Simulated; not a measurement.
**A hypothetical structure for Cd3Cu**

Starting from a made-up structure for Cd3Cu, the aim is the relaxed cell, its shortest contacts and, where a second run follows, its electronic structure.

Calculated with an electronic-structure code; DFT, PBE, plane-wave PAW, default files, scalar-relativistic, ferromagnetic start, cell and ions relaxed at zero pressure, in the first sound run; inputs show where later runs differ.

### 1. The starting structure

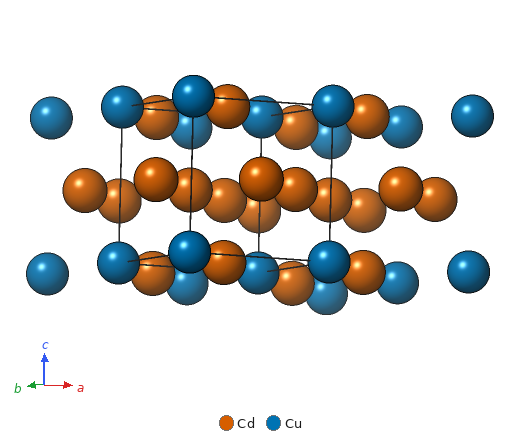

The cell as given, from a free direction (cadmium orange, copper blue). 2×2×1 cells are drawn. Some periodic images of atoms are drawn too.

As a file:

```cif
data_structure
_symmetry_space_group_name_H-M 'P 1'
_symmetry_Int_Tables_number 1
_cell_length_a 4.2380
_cell_length_b 4.2380
_cell_length_c 4.2380
_cell_angle_alpha 90.000
_cell_angle_beta 90.000
_cell_angle_gamma 90.000
_cell_volume 76.12
loop_
_atom_site_label
_atom_site_type_symbol
_atom_site_fract_x
_atom_site_fract_y
_atom_site_fract_z
_atom_site_occupancy
Cd1 Cd 0.50000 0.50000 0.00000 1
Cd2 Cd 0.50000 0.00000 0.50000 1
Cd3 Cd 0.00000 0.50000 0.50000 1
Cu4 Cu 0.00000 0.00000 0.00000 1
```

### 2. Relaxing cell and atoms

The guessed cell has no reason to be at equilibrium. It is relaxed with the atoms, within the space group of the guess.

Input file input.yaml:

```yaml
crystal:
  lattice:
    - [4.238, 0.0, 0.0]
    - [0.0, 4.238, 0.0]
    - [0.0, 0.0, 4.238]
  atoms:
    - { symbol: Cd, position: [0.5, 0.5, 0.0] }
    - { symbol: Cd, position: [0.5, 0.0, 0.5] }
    - { symbol: Cd, position: [0.0, 0.5, 0.5] }
    - { symbol: Cu, position: [0.0, 0.0, 0.0], spin: 0.6 }
magnetization:
  spin_polarized: true
kpoints:
  mp_grid: { grid: [6, 6, 6] }
scf:
  occupations: { method: fermi_dirac, width: 0.05 }
hamiltonian:
  xc: pbe
  pseudopotentials: { kind: paw }
relax:
  f_tol: 0.015
  max_steps: 70
  cell: {}
output:
  forces: true
  stress: true
```

Started as:

```bash
dft run input.yaml --threads 4 --pin off --max-ram 8192MiB --backend cpu --events-out ev --progress --plain --runs-dir out
```

Numbers of over 12 decimals in the logs are rounded to 6 here.

The log of the run:

```text
Engine: dft, aarch64-unknown-linux-gnu
Pseudopotentials: kind: paw
Pseudopotential: Cd, paw, valence charge 20, recommended cutoff 420 eV (normal), Cd.paw
Pseudopotential: Cu, paw, valence charge 19, recommended cutoff 420 eV (normal), Cu.paw
Functional definition: PBE
  parameter kappa = 0.804
  parameter beta = 0.066725
  exchange = pbe_x(kappa = kappa, mu = beta*pi^2/3)
  correlation = pbe_c(beta = beta)
Crystal: 4 atoms, lattice volume = 76.117 Å³
Basis set: ecut = 420 eV, 1503 PW (Γ), exchange–correlation on 60×60×60 points (8 copies of the dense FFT grid, shifted against one another)
Bands: 48, of which v1, the nominal top of the filled ones, is band 40 counted from 1 (39 counted from 0)
Symmetry: 48 space group operations
Space group: Pm-3m (ITA 221), of the structure as read, at distance tolerance 4.2e-5 Å
Magnetic group: BNS 221.92 (UNI 1594), of the structure as read, at distance tolerance 4.2e-5 Å
k-points: 20 of 216
Non-local potential: Cd, projectors of the file, l = 0: 3, l = 1: 2, l = 2: 2, l = 3: 1
Non-local potential: Cu, projectors of the file, l = 0: 3, l = 1: 2, l = 2: 3, l = 3: 1
PAW form: soft (Blöchl's): semilocal exchange-correlation on the pseudo side does not see the compensation charge
PAW one-centre angular grid: Cd, 590 points (default); XC on 64 Gauss nodes
PAW one-centre angular grid: Cu, 590 points (default); XC on 64 Gauss nodes
Initial density: superposition of atomic densities (chi_scale 0.1, normalization cell)
Starting moments: Σ|m| = 0.6 μB on 1 of 4 sites
Initial wavefunctions: pseudopotential atomic-orbital guess
Functional: x = pbe(κ = 0.804, μ = 0.219515), c = pbe(β = 0.066725)
SCF iter   1: F=—  HF=-31388.844530 eV  |F-HF|=—  |Δ(HF+E_count)|=         —  Δρ=6.92e-2 (↑6.92e-2 ↓2.67e-2)  dr2=4.89e0  dr2_m=3.89e-1  M=0.183 μB ∫|m|=0.190 μB  β_m=0.30  ethr=3.10e-3  ⟨swp⟩=6.0  Hψ=6414  notcnv=0  defer=4
preconditioner: auto → Kerker (q_TF=auto, 2.745 Å⁻¹)  [metal: Δε(μ)=0.081 eV  Ē_g=11.891 eV  σ=0.050 eV  W_gap=0.37  n_scr=26 (ndim 8)  ℏωp=29.2 eV  f_vac=0.000  D(μ)=1.83/eV (n_scr^D=6)]
spin=Collinear: Kerker preconditioning applied to the charge; magnetization (m = ρ↑ − ρ↓) channel mixes plain (no charge-response kernel on spin).
SCF iter   2: F=—  HF=-31388.399114 eV  |F-HF|=—  |Δ(HF+E_count)|=   4.45e-1  Δρ=3.20e-2 (↑2.03e-2 ↓3.20e-2)  dr2=6.57e-1  dr2_m=3.66e-1  M=0.073 μB ∫|m|=0.076 μB  β_m=0.30  ethr=3.10e-3  ⟨swp⟩=2.2  Hψ=3672  notcnv=0  defer=89
SCF iter   3: F=—  HF=-31388.256018 eV  |F-HF|=—  |Δ(HF+E_count)|=   1.43e-1  Δρ=2.55e-2 (↑2.55e-2 ↓1.24e-2)  dr2=4.65e-1  dr2_m=1.83e-1  M=0.074 μB ∫|m|=0.078 μB  β_m=0.30  ethr=8.32e-4  ⟨swp⟩=2.0  Hψ=3285  notcnv=0  defer=92
SCF iter   4: F=—  HF=-31388.143343 eV  |F-HF|=—  |Δ(HF+E_count)|=   1.13e-1  Δρ=1.37e-2 (↑1.33e-2 ↓1.37e-2)  dr2=3.93e-2  dr2_m=1.11e-1  M=0.043 μB ∫|m|=0.049 μB  β_m=0.30  ethr=5.89e-4  ⟨swp⟩=2.0  Hψ=3134  notcnv=0  defer=92
SCF iter   5: F=—  HF=-31388.168727 eV  |F-HF|=—  |Δ(HF+E_count)|=   2.54e-2  Δρ=1.62e-2 (↑3.57e-3 ↓1.62e-2)  dr2=9.10e-2  dr2_m=6.59e-2  M=0.028 μB ∫|m|=0.033 μB  β_m=0.30  ethr=4.97e-5  ⟨swp⟩=2.0  Hψ=3747  notcnv=0  defer=92
SCF iter   6: F=—  HF=-31388.164330 eV  |F-HF|=—  |Δ(HF+E_count)|=   4.40e-3  Δρ=1.01e-2 (↑4.41e-3 ↓1.01e-2)  dr2=2.20e-2  dr2_m=3.60e-2  M=0.022 μB ∫|m|=0.027 μB  β_m=0.30  ethr=4.97e-5  ⟨swp⟩=2.0  Hψ=2522  notcnv=0  defer=92
SCF iter   7: F=—  HF=-31388.161760 eV  |F-HF|=—  |Δ(HF+E_count)|=   2.57e-3  Δρ=5.46e-3 (↑5.46e-3 ↓5.23e-3)  dr2=6.04e-4  dr2_m=1.98e-2  M=0.017 μB ∫|m|=0.022 μB  β_m=0.30  ethr=2.79e-5  ⟨swp⟩=2.0  Hψ=2175  notcnv=0  defer=92
Mixer restart at iter 7: flushing history
spin-set hold released at iteration 7 (site moments contracting): the magnetisation degrees of freedom join the quasi-Newton model from the next iteration; the mixer history was flushed
SCF iter   8: F=—  HF=-31388.162828 eV  |F-HF|=—  |Δ(HF+E_count)|=   1.07e-3  Δρ=4.04e-3 (↑4.00e-3 ↓4.04e-3)  dr2=4.61e-4  dr2_m=1.12e-2  M=0.013 μB ∫|m|=0.017 μB  β_m=0.65  ethr=7.65e-7  ⟨swp⟩=2.1  Hψ=2934  notcnv=0  defer=92
SCF iter   9: F=—  HF=-31388.165437 eV  |F-HF|=—  |Δ(HF+E_count)|=   2.61e-3  Δρ=1.76e-3 (↑1.76e-3 ↓1.58e-3)  dr2=5.29e-3  dr2_m=5.77e-6  M=-0.000 μB ∫|m|=0.002 μB  β_m=0.47  ethr=5.84e-7  ⟨swp⟩=2.2  Hψ=3457  notcnv=0  defer=92
SCF iter  10: F=—  HF=-31388.164533 eV  |F-HF|=—  |Δ(HF+E_count)|=   9.05e-4  Δρ=3.08e-4 (↑3.08e-4 ↓2.71e-4)  dr2=1.86e-4  dr2_m=1.01e-6  M=-0.001 μB ∫|m|=0.002 μB  β_m=0.74  ethr=5.84e-7  ⟨swp⟩=2.0  Hψ=3640  notcnv=0  defer=92
SCF iter  11: F=—  HF=-31388.164529 eV  |F-HF|=—  |Δ(HF+E_count)|=   3.65e-6  Δρ=1.52e-4 (↑1.52e-4 ↓1.40e-4)  dr2=5.22e-5  dr2_m=1.28e-7  M=-0.000 μB ∫|m|=0.001 μB  β_m=0.80  ethr=2.35e-7  ⟨swp⟩=1.0  Hψ=1844  notcnv=0  defer=92
SCF iter  12: F=—  HF=-31388.164511 eV  |F-HF|=—  |Δ(HF+E_count)|=   1.81e-5  Δρ=5.92e-5 (↑5.66e-5 ↓5.92e-5)  dr2=9.11e-6  dr2_m=1.26e-8  M=-0.000 μB ∫|m|=0.000 μB  β_m=0.90  ethr=6.60e-8  ⟨swp⟩=2.0  Hψ=2113  notcnv=0  defer=92
SCF iter  13: F=—  HF=-31388.164511 eV  |F-HF|=—  |Δ(HF+E_count)|=   1.96e-7  Δρ=1.44e-5 (↑1.29e-5 ↓1.44e-5)  dr2=9.53e-7  dr2_m=2.69e-9  M=-0.000 μB ∫|m|=0.000 μB  β_m=0.88  ethr=1.15e-8  ⟨swp⟩=1.7  Hψ=1876  notcnv=0  defer=92
SCF iter  14: F=—  HF=-31388.164510 eV  |F-HF|=—  |Δ(HF+E_count)|=   2.91e-7  Δρ=4.91e-6 (↑4.05e-6 ↓4.91e-6)  dr2=7.09e-8  dr2_m=3.05e-10  M=0.000 μB ∫|m|=0.000 μB  β_m=0.91  ethr=1.27e-10  ⟨swp⟩=2.0  Hψ=6479  notcnv=0
SCF iter  15: F=—  HF=-31388.164510 eV  |F-HF|=—  |Δ(HF+E_count)|=   1.63e-8  Δρ=1.56e-6 (↑1.12e-6 ↓1.56e-6)  dr2=4.71e-9  dr2_m=1.95e-10  M=0.000 μB ∫|m|=0.000 μB  β_m=0.92  ethr=8.97e-11  ⟨swp⟩=3.1  Hψ=4733  notcnv=0
SCF iter  16: F=-31388.164510 eV  HF=-31388.164510 eV  |F-HF|=1.06e-10  |Δ(HF+E_count)|=  8.55e-10  Δρ=3.24e-7 (↑2.98e-7 ↓3.24e-7)  dr2=2.84e-10  dr2_m=1.12e-11  M=0.000 μB ∫|m|=0.000 μB  ethr=5.96e-12  ⟨swp⟩=2.9  Hψ=4125  notcnv=0
WARN: the starting moments were not kept: the SCF closed with an absolute magnetisation of 6.2e-6 μB, where they sum to 0.6 μB in size (1 site). That is at most 0.1 of that sum. Measured as dr2_m measures the in/out step, that magnetisation stands 5.2e-12 eV from none, at or under the dr2_threshold of 1.0e-7 eV: it is no larger than a step whose dr2_m would equal this threshold. The system may hold no moment; this SC [...]
SCF 1 converged in 16 iterations: F = -31388.164510 eV  dr2 = 2.84e-10
  greatest PAW one-centre occupation: 1.000 electrons in one spin orbital (limit 2), on the Cd atom at site 1 (counted from 0), in its partial waves of l = 0
relax step   1: F+E_penalty+E_count = -31388.16451029 eV  Δ(F+E_penalty+E_count) = +0.000e0 eV  max|allowed force component| = 1.706e-28 eV/Å  Δτ_max = 0.0000 Å  P = +0.981 GPa  Ω = 76.117 Å³  (16 SCF iters, dr2 threshold 1.00e-7 eV, accepted)
Crystal: 4 atoms, lattice volume = 77.833 Å³
Initial density: handed on by an earlier stage of this run
Starting moments: Σ|m| = 0.6 μB on 1 of 4 sites; this step starts from the density that it was given
Initial wavefunctions: those handed on with the density
iter 1 solved again at ethr=9.73e-6 eV; its pass at ethr=3.10e-3 eV (dr2=7.68e-3 eV) is discarded
SCF iter   1: F=—  HF=-31388.168460 eV  |F-HF|=—  |Δ(HF+E_count)|=         —  Δρ=2.12e-3 (↑2.12e-3 ↓1.43e-3)  dr2=7.75e-3  dr2_m=1.52e-4  M=-0.001 μB ∫|m|=0.001 μB  β_m=0.30  ethr=9.73e-6  ⟨swp⟩=1.8  Hψ=8431  notcnv=0
preconditioner: auto → Kerker (q_TF=auto, 2.735 Å⁻¹)  [metal: Δε(μ)=0.026 eV  Ē_g=12.301 eV  σ=0.050 eV  W_gap=0.13  n_scr=26 (ndim 8)  ℏωp=28.9 eV  f_vac=0.000  D(μ)=2.03/eV (n_scr^D=18)]
spin=Collinear: Kerker preconditioning applied to the charge; magnetization (m = ρ↑ − ρ↓) channel mixes plain (no charge-response kernel on spin).
SCF iter   2: F=—  HF=-31388.167385 eV  |F-HF|=—  |Δ(HF+E_count)|=   1.08e-3  Δρ=5.96e-4 (↑5.96e-4 ↓5.85e-4)  dr2=7.10e-4  dr2_m=7.51e-5  M=-0.001 μB ∫|m|=0.001 μB  β_m=0.30  ethr=9.73e-6  ⟨swp⟩=2.0  Hψ=2229  notcnv=0
SCF iter   3: F=—  HF=-31388.167178 eV  |F-HF|=—  |Δ(HF+E_count)|=   2.06e-4  Δρ=5.58e-4 (↑5.58e-4 ↓3.01e-4)  dr2=5.73e-4  dr2_m=3.76e-5  M=-0.001 μB ∫|m|=0.001 μB  β_m=0.44  ethr=8.98e-7  ⟨swp⟩=2.0  Hψ=2682  notcnv=0
SCF iter   4: F=—  HF=-31388.167031 eV  |F-HF|=—  |Δ(HF+E_count)|=   1.47e-4  Δρ=1.88e-4 (↑1.79e-4 ↓1.88e-4)  dr2=4.71e-5  dr2_m=3.59e-7  M=-0.000 μB ∫|m|=0.000 μB  β_m=0.72  ethr=7.26e-7  ⟨swp⟩=2.2  Hψ=2821  notcnv=0
SCF iter   5: F=—  HF=-31388.167065 eV  |F-HF|=—  |Δ(HF+E_count)|=   3.32e-5  Δρ=1.09e-4 (↑1.07e-4 ↓1.09e-4)  dr2=2.30e-5  dr2_m=6.37e-9  M=-0.000 μB ∫|m|=0.000 μB  β_m=0.78  ethr=5.96e-8  ⟨swp⟩=2.0  Hψ=3498  notcnv=0
SCF iter   6: F=—  HF=-31388.167062 eV  |F-HF|=—  |Δ(HF+E_count)|=   2.78e-6  Δρ=1.75e-5 (↑1.75e-5 ↓1.74e-5)  dr2=6.33e-7  dr2_m=5.55e-10  M=-0.000 μB ∫|m|=0.000 μB  β_m=0.89  ethr=2.92e-8  ⟨swp⟩=2.0  Hψ=2182  notcnv=0
SCF iter   7: F=-31388.167062 eV  HF=-31388.167062 eV  |F-HF|=5.69e-8  |Δ(HF+E_count)|=   3.34e-7  Δρ=6.93e-6 (↑6.40e-6 ↓6.93e-6)  dr2=1.12e-7  dr2_m=2.34e-10  M=-0.000 μB ∫|m|=0.000 μB  ethr=5.06e-10  ⟨swp⟩=3.2  Hψ=5272  notcnv=0
the starting moments were not kept: the SCF closed with an absolute magnetisation of 7.2e-6 μB, where they sum to 0.6 μB in size (1 site). That is at most 0.1 of that sum. Measured as dr2_m measures the in/out step, that magnetisation stands 5.6e-12 eV from none, at or under the dr2_threshold of 4.0e-7 eV: it is no larger than a step whose dr2_m would equal this threshold.
SCF 2 converged in 7 iterations: F = -31388.167062 eV  dr2 = 1.12e-7
  greatest PAW one-centre occupation: 1.000 electrons in one spin orbital (limit 2), on the Cd atom at site 2 (counted from 0), in its partial waves of l = 0
relax step   2: F+E_penalty+E_count = -31388.16706210 eV  Δ(F+E_penalty+E_count) = -2.552e-3 eV  max|allowed force component| = 1.433e-29 eV/Å  Δτ_max = 0.0000 Å  P = -0.328 GPa  Ω = 77.833 Å³  energy of the carried Pulay correction = -7.769e-4 eV  (7 SCF iters, dr2 threshold 4.00e-7 eV, accepted)
Crystal: 4 atoms, lattice volume = 77.396 Å³
iter 1 solved again at ethr=6.65e-7 eV; its pass at ethr=3.10e-3 eV (dr2=5.26e-4 eV) is discarded
SCF iter   1: F=—  HF=-31388.167815 eV  |F-HF|=—  |Δ(HF+E_count)|=         —  Δρ=5.32e-4 (↑5.32e-4 ↓3.59e-4)  dr2=4.83e-4  dr2_m=9.55e-6  M=0.000 μB ∫|m|=0.000 μB  β_m=0.30  ethr=6.65e-7  ⟨swp⟩=2.1  Hψ=7861  notcnv=0
preconditioner: auto → Kerker (q_TF=auto, 2.738 Å⁻¹)  [metal: Δε(μ)=0.013 eV  Ē_g=12.307 eV  σ=0.050 eV  W_gap=0.07  n_scr=26 (ndim 8)  ℏωp=28.9 eV  f_vac=0.000  D(μ)=2.07/eV (n_scr^D=18)]
spin=Collinear: Kerker preconditioning applied to the charge; magnetization (m = ρ↑ − ρ↓) channel mixes plain (no charge-response kernel on spin).
SCF iter   2: F=—  HF=-31388.167749 eV  |F-HF|=—  |Δ(HF+E_count)|=   6.56e-5  Δρ=1.48e-4 (↑1.47e-4 ↓1.48e-4)  dr2=4.19e-5  dr2_m=4.75e-6  M=0.000 μB ∫|m|=0.000 μB  β_m=0.30  ethr=6.11e-7  ⟨swp⟩=2.0  Hψ=2190  notcnv=0
SCF iter   3: F=—  HF=-31388.167733 eV  |F-HF|=—  |Δ(HF+E_count)|=   1.64e-5  Δρ=1.40e-4 (↑1.40e-4 ↓7.46e-5)  dr2=3.48e-5  dr2_m=2.40e-6  M=0.000 μB ∫|m|=0.000 μB  β_m=0.43  ethr=5.31e-8  ⟨swp⟩=2.0  Hψ=3271  notcnv=0
SCF iter   4: F=—  HF=-31388.167724 eV  |F-HF|=—  |Δ(HF+E_count)|=   8.84e-6  Δρ=4.63e-5 (↑4.34e-5 ↓4.63e-5)  dr2=2.70e-6  dr2_m=2.70e-8  M=0.000 μB ∫|m|=0.000 μB  β_m=0.72  ethr=4.41e-8  ⟨swp⟩=2.1  Hψ=2823  notcnv=0
SCF iter   5: F=—  HF=-31388.167725 eV  |F-HF|=—  |Δ(HF+E_count)|=   1.51e-6  Δρ=2.63e-5 (↑2.62e-5 ↓2.63e-5)  dr2=1.36e-6  dr2_m=1.34e-10  M=0.000 μB ∫|m|=0.000 μB  β_m=0.78  ethr=3.42e-9  ⟨swp⟩=2.0  Hψ=3500  notcnv=0
SCF iter   6: F=-31388.167725 eV  HF=-31388.167725 eV  |F-HF|=1.45e-8  |Δ(HF+E_count)|=   1.64e-7  Δρ=3.91e-6 (↑3.91e-6 ↓3.76e-6)  dr2=2.92e-8  dr2_m=5.71e-11  M=0.000 μB ∫|m|=0.000 μB  ethr=3.40e-10  ⟨swp⟩=2.4  Hψ=5868  notcnv=0
the starting moments were not kept: the SCF closed with an absolute magnetisation of 6.2e-6 μB, where they sum to 0.6 μB in size (1 site). That is at most 0.1 of that sum. Measured as dr2_m measures the in/out step, that magnetisation stands 4.3e-12 eV from none, at or under the dr2_threshold of 2.7e-7 eV: it is no larger than a step whose dr2_m would equal this threshold.
SCF 3 converged in 6 iterations: F = -31388.167725 eV  dr2 = 2.92e-8
relax step   3: F+E_penalty+E_count = -31388.16772519 eV  Δ(F+E_penalty+E_count) = -6.631e-4 eV  max|allowed force component| = 3.787e-29 eV/Å  Δτ_max = 0.0000 Å  P = -0.012 GPa  Ω = 77.396 Å³  energy of the carried Pulay correction = -5.807e-4 eV  (6 SCF iters, dr2 threshold 2.69e-7 eV, accepted)
Initial wavefunctions: pseudopotential atomic-orbital guess (no wavefunctions were taken with the density)
iter 1 solved again at ethr=7.62e-9 eV; its pass at ethr=3.10e-3 eV (dr2=6.02e-6 eV) is discarded
SCF iter   1: F=—  HF=-31388.168066 eV  |F-HF|=—  |Δ(HF+E_count)|=         —  Δρ=1.20e-4 (↑1.20e-4 ↓1.20e-4)  dr2=1.17e-6  dr2_m=5.71e-11  M=0.000 μB ∫|m|=0.000 μB  β_m=0.30  ethr=7.62e-9  ⟨swp⟩=3.5  Hψ=12052  notcnv=0
preconditioner: auto → Kerker (q_TF=auto, 2.738 Å⁻¹)  [metal: Δε(μ)=0.015 eV  Ē_g=12.313 eV  σ=0.050 eV  W_gap=0.07  n_scr=26 (ndim 8)  ℏωp=28.9 eV  f_vac=0.000  D(μ)=2.07/eV (n_scr^D=18)]
spin=Collinear: Kerker preconditioning applied to the charge; magnetization (m = ρ↑ − ρ↓) channel mixes plain (no charge-response kernel on spin).
SCF iter   2: F=—  HF=-31388.168168 eV  |F-HF|=—  |Δ(HF+E_count)|=   1.02e-4  Δρ=8.47e-5 (↑8.47e-5 ↓8.47e-5)  dr2=6.10e-7  dr2_m=2.76e-11  M=0.000 μB ∫|m|=0.000 μB  β_m=0.56  ethr=1.48e-9  ⟨swp⟩=1.6  Hψ=1956  notcnv=0
SCF iter   3: F=—  HF=-31388.168264 eV  |F-HF|=—  |Δ(HF+E_count)|=   9.59e-5  Δρ=2.48e-5 (↑2.48e-5 ↓2.48e-5)  dr2=5.17e-7  dr2_m=1.59e-12  M=0.000 μB ∫|m|=0.000 μB  β_m=0.44  ethr=7.72e-10  ⟨swp⟩=3.0  Hψ=3484  notcnv=0
SCF iter   4: F=—  HF=-31388.168268 eV  |F-HF|=—  |Δ(HF+E_count)|=   4.40e-6  Δρ=4.49e-6 (↑4.49e-6 ↓4.49e-6)  dr2=9.34e-9  dr2_m=6.33e-13  M=0.000 μB ∫|m|=0.000 μB  β_m=0.60  ethr=6.54e-10  ⟨swp⟩=2.0  Hψ=3228  notcnv=0
SCF iter   5: F=—  HF=-31388.168268 eV  |F-HF|=—  |Δ(HF+E_count)|=   2.11e-7  Δρ=9.44e-7 (↑9.26e-7 ↓9.44e-7)  dr2=1.83e-9  dr2_m=1.38e-13  M=0.000 μB ∫|m|=0.000 μB  β_m=0.80  ethr=1.18e-11  ⟨swp⟩=2.0  Hψ=2904  notcnv=0
SCF iter   6: F=—  HF=-31388.168259 eV  |F-HF|=—  |Δ(HF+E_count)|=   8.84e-6  Δρ=4.96e-7 (↑4.87e-7 ↓4.96e-7)  dr2=6.45e-10  dr2_m=2.98e-14  M=0.000 μB ∫|m|=0.000 μB  β_m=0.90  ethr=2.32e-12  ⟨swp⟩=2.0  Hψ=2862  notcnv=0
SCF iter   7: F=—  HF=-31388.168259 eV  |F-HF|=—  |Δ(HF+E_count)|=  3.27e-11  Δρ=1.42e-7 (↑1.42e-7 ↓1.40e-7)  dr2=4.44e-11  dr2_m=1.16e-15  M=0.000 μB ∫|m|=0.000 μB  β_m=0.95  ethr=1.00e-12  ⟨swp⟩=2.0  Hψ=2174  notcnv=0
SCF iter   8: F=-31388.168259 eV  HF=-31388.168259 eV  |F-HF|=2.55e-11  |Δ(HF+E_count)|=    0.00e0  Δρ=8.61e-8 (↑8.61e-8 ↓8.53e-8)  dr2=1.71e-11  dr2_m=2.05e-16  M=0.000 μB ∫|m|=0.000 μB  ethr=1.00e-12  ⟨swp⟩=3.0  Hψ=5234  notcnv=0
the starting moments were not kept: the SCF closed with an absolute magnetisation of 2.5e-8 μB, where they sum to 0.6 μB in size (1 site). That is at most 0.1 of that sum. Measured as dr2_m measures the in/out step, that magnetisation stands 8.5e-17 eV from none, at or under the dr2_threshold of 4.0e-11 eV: it is no larger than a step whose dr2_m would equal this threshold.
SCF 4 converged in 8 iterations: F = -31388.168259 eV  dr2 = 1.71e-11
relax step   4: F+E_penalty+E_count = -31388.16825944 eV  Δ(F+E_penalty+E_count) = -5.342e-4 eV  max|allowed force component| = 2.593e-29 eV/Å  Δτ_max = 0.0000 Å  P = -0.018 GPa  Ω = 77.396 Å³  stress off target by 1.76e-2 GPa  SCF on the basis re-selected at this cell (its energy is not comparable with the rows above)  (8 SCF iters)
basis re-selected at this cell: Δ(F+E_penalty+E_count) = -5.342e-4 eV, ΔP = -0.005 GPa vs the last step (what re-selecting the basis moved, of the pressure what is left beyond the Pulay correction that the steps carried, after the strain that the cell walked since its last selection, with what the two solves' SCF thresholds leave and, on support functions, any second-order correction that the steps lacked; it is no m [...]
SCF converged after 8 iterations
Magnetization: 0.0000 μB (39.5000 up, 39.5000 down)
Absolute magnetization: 0.0000 μB (∫|ρ↑−ρ↓|, with the PAW one-centre terms)
Spin contamination: 0.0000 ħ² per cell (⟨S²⟩ above its minimum at these occupations)
Per-site moments (μB) at R_I (Å): [(1.3798725470726108e-9, 1.243031), (1.3798721429158984e-9, 1.243031), (1.3798725039335435e-9, 1.243031), (4.2803306278804745e-9, 1.243031)]
Free energy (F): -31388.168259 eV
Harris-Foulkes:  -31388.168259 eV  (|F-HF|=2.55e-11)
Internal energy: -31388.152443 eV  (E = F + TS)
E sigma→0 (E₀):  -31388.160351 eV
Entropy (-TS):   -0.015817 eV (-3.954 meV/atom)
Fermi energy:    14.866689 eV
--- Per-component energies (eV) ---
  E_band       = -1568.754003
  E_kinetic    = 1813.402637
  E_local      = -13125.484892  (includes V_loc(G=0)·N_el)
  E_nonlocal   = 492.701367
  E_hartree    = 6054.309066
  E_xc         = -619.814849
  E_vxc        = -780.600762  (∫ρ·V_xc dr)
  E_paw        = -13914.782937  (= ΣΔE_a)
  E_vpaw       = -2077.390556  (= ΣTr[D̂ρ^β])
  E_aug_tail   = 0.000293  (compensation charges beyond the density's cutoff)
  E_ewald      = -12088.483128
  E_smearing   = -0.015817  (= −TS)
  E_closure    = -0.000000  (closes the sum)
  Σ components = -31388.168259   (vs F -31388.168259, Δ=0.00e0)
--- Forces (eV/Å), atoms counted from 1 ---
  atom   1  Cd    -0.00000000     0.00000000     0.00000000
  atom   2  Cd     0.00000000    -0.00000000     0.00000000
  atom   3  Cd     0.00000000     0.00000000    -0.00000000
  atom   4  Cu    -0.00000000    -0.00000000    -0.00000000
  max |Σ_I F_I| component: 4.77e-29 eV/Å
--- Stress (GPa, compression-positive) ---
       -0.017588      -0.000000       0.000000
       -0.000000      -0.017588      -0.000000
        0.000000      -0.000000      -0.017588
  P = ⅓ Tr σ = -0.0176 GPa (-0.176 kbar)
--- Relaxed structure (3 steps of the walk, 3 accepted, 1 SCFs on fresh bases) ---
  F+E_penalty+E_count = -31388.16825944 eV   max|allowed force component| = 2.593e-29 eV/Å   (the final SCF, on the basis selected at the relaxed cell)
  cell:  # Å, volume = 77.3961 Å³
    - [4.261604, 0, 0]
    - [0, 4.261604, 0.0]
    - [0, 0.0, 4.261604]
  atoms:
    - { symbol: Cd, position: [0.5, 0.5, 0] }
    - { symbol: Cd, position: [0.5, 0, 0.5] }
    - { symbol: Cd, position: [0, 0.5, 0.5] }
    - { symbol: Cu, position: [0, 0, 0] }
```

It took 7.1 s on 4 threads of Arm Neoverse V2, shared host; peak memory 0.45 GiB; 26 s of CPU time.

(Continued in part 2 of 2.)

[Logs are printed without paths, hosts, clocks, repeated set-up lines and the standing remarks that a program may print on its own settings, such as how far it seeks lower states.]

[Hosts, paths, dates, database ids (printed as entryN), source tags and the programs' standing remarks are cut or masked in the printed files.]
